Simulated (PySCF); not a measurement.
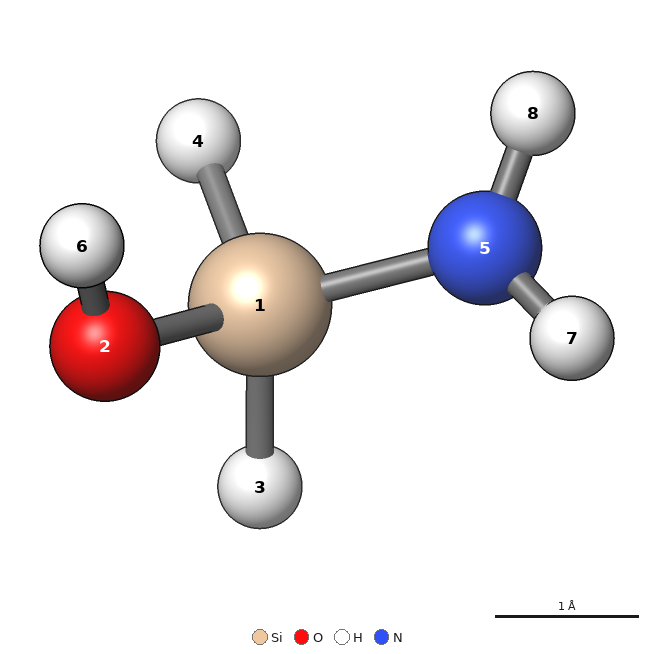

The view is orthographic, and the bar gives the scale. The computed structure is the end point of a PBE0-D4/def2-TZVP optimisation. No frequency run is at hand to confirm it as a minimum.

Write Cartesian coordinates in Å in the frame of the picture: x to the right, y up, z towards the viewer, origin at the mean of the atomic positions.

```xyz
8
H5NOSi
Si  -0.36  -0.19  -0.43
O   -1.46  -0.48   0.77
H   -0.37  -1.47  -1.18
H   -0.80   0.96  -1.26
N    1.22   0.21   0.07
H   -1.62   0.23   1.40
H    1.83  -0.42   0.55
H    1.55   1.16   0.08
```

Cost: the PBE0-D4/def2-TZVP relaxation behind this (8 atoms in its input) took 49 s on 4 threads of Intel Xeon at 2.5 GHz. The host was shared with other jobs, which can slow a run.
